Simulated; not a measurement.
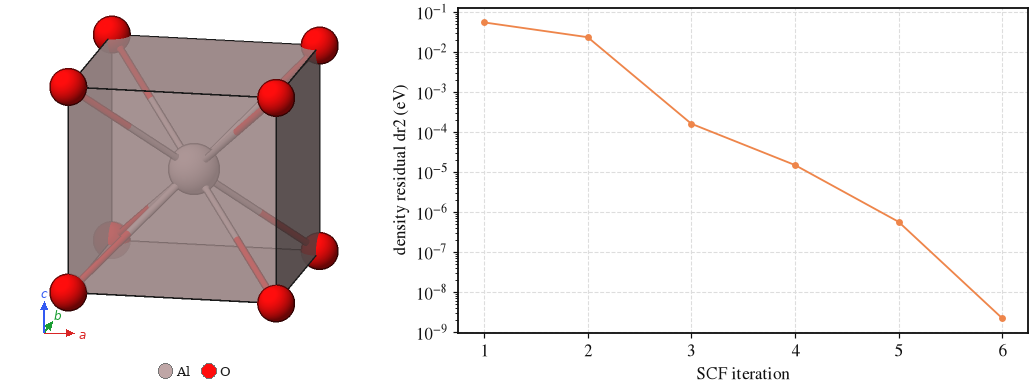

Beside the plot: the structure in its conventional cell.

The plot shows the SCF iterations of a calculation: density residual dr2. The starting density is a sum of atomic densities corrected by a trained network.

AlO (2 atoms in the cell), run with an electronic-structure code.

```
crystal:
  lattice:
    - [2.811494, 0.0, 0.0]
    - [0.0, 2.811494, 0.0]
    - [0.0, 0.0, 2.811494]
  atoms:
    - { symbol: Al, position: [0.5, 0.5, 0.5] }
    - { symbol: O, position: [0.0, 0.0, 0.0] }
  symmetry: { tolerance: 0.0003 }
kpoints:
  mp_grid: { grid: [6, 6, 6], shift: [0, 0, 0] }
magnetization:
  spin_polarized: false
scf:
  occupations: { method: gaussian, width: 1.0 }
  max_iter: 60
hamiltonian:
  pseudopotentials: { kind: paw }
  xc: pbesol
basis:
  ecutwfc: 420
output:
  forces: true
  stress: true
  eigenvalues: true
```

Run as:
```bash
dft run input.yaml --threads 1 --pin off --max-ram 2560MiB --backend cpu --events-out ev --progress --plain --runs-dir out
```

Was self-consistency reached?

It converged, after 6 iterations. The residual falls at every step.

Is anything amiss with this input?

The input holds a fault (a smearing of electronvolts). The SCF closed all the same, which doesn't make the results meaningful for the real system.

Run time: the run behind this (2 atoms in its input) took 0.56 s of wall time on one thread of Arm Neoverse V1. The host was shared with other jobs. The program was a development build.
